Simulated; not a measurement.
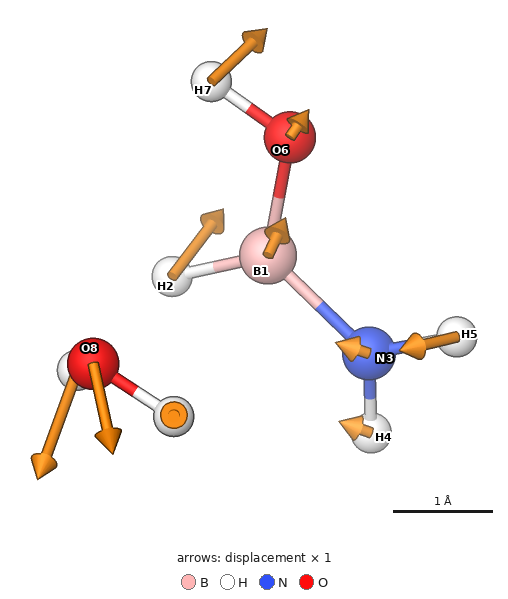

A relaxation of BNH$_{6}$O$_{2}$. The starting structure is drawn; orange arrows show the displacements, at their true length. The two geometries are superimposed by the best rigid fit.

Style: ball-and-stick. Shown at a tilt.

The run was meant to prepare an end point of a later path (reaction) calculation, from a guessed geometry; whether the relaxed structure still is that end point isn't judged here.

Computed with RKS BLYP-D4/def2-mTZVP.

The input:
```yaml
crystal:
  periodic: [false, false, false]
  atoms:
    - { symbol: B, position_ang: [0.046916, -0.287415, -0.128398] }
    - { symbol: H, position_ang: [-0.012576, -0.712819, 0.988462] }
    - { symbol: "N", position_ang: [1.329778, -0.050946, -0.694168] }
    - { symbol: H, position_ang: [2.192572, -0.364797, -0.261407] }
    - { symbol: H, position_ang: [1.442874, 0.215301, -1.670476] }
    - { symbol: O, position_ang: [-1.063012, -0.098603, -0.931894] }
    - { symbol: H, position_ang: [-1.899039, -0.150595, -0.434876] }
    - { symbol: O, position_ang: [-0.154114, 1.806361, 1.435497] }
    - { symbol: H, position_ang: [0.623802, 1.988726, 0.869636] }
    - { symbol: H, position_ang: [0.078399, 0.938688, 1.854125] }
basis:
  gaussian: { orbitals: def2-mTZVP }
hamiltonian:
  xc: blyp
  dispersion: d4
relax:
  f_tol: 0.03
  max_steps: 50
output:
  orbitals: {}
```

Command:
```bash
dft run input.yaml --threads 2 --pin off --max-ram 3072MiB --backend cpu --events-out ev --progress --plain --runs-dir out
```

Which element moves most?

Hydrogen: up to 1.42 Å, against 1.01 Å for oxygen.

Describe the change and its energy.

The atom that moves furthest after the best rigid fit is H10 (1.42 Å). Largest moves by element: H 1.42 Å, O 1.01 Å, B 0.50 Å, N 0.39 Å. Some distances before and after: O8–H10 0.991 → 0.977 Å, O8–H9 0.979 → 0.985 Å. Over 20 accepted moves (24 points after the start) the energy falls by 4.95 kcal/mol. The largest force component goes from 0.69 to 0.012 eV/Å. The line search rejected the trial steps at points 4, 11, 18, 23 of the run, counted from 0. The forces were under the threshold at step 16 (counted from 0), but the run went on from there.

The BLYP-D4/def2-mTZVP relaxation behind this (10 atoms in its input) took 37 s (wall time) on 2 threads of Arm Neoverse V2, with a peak memory of 0.17 GiB. The host was shared, and the program was a development build.
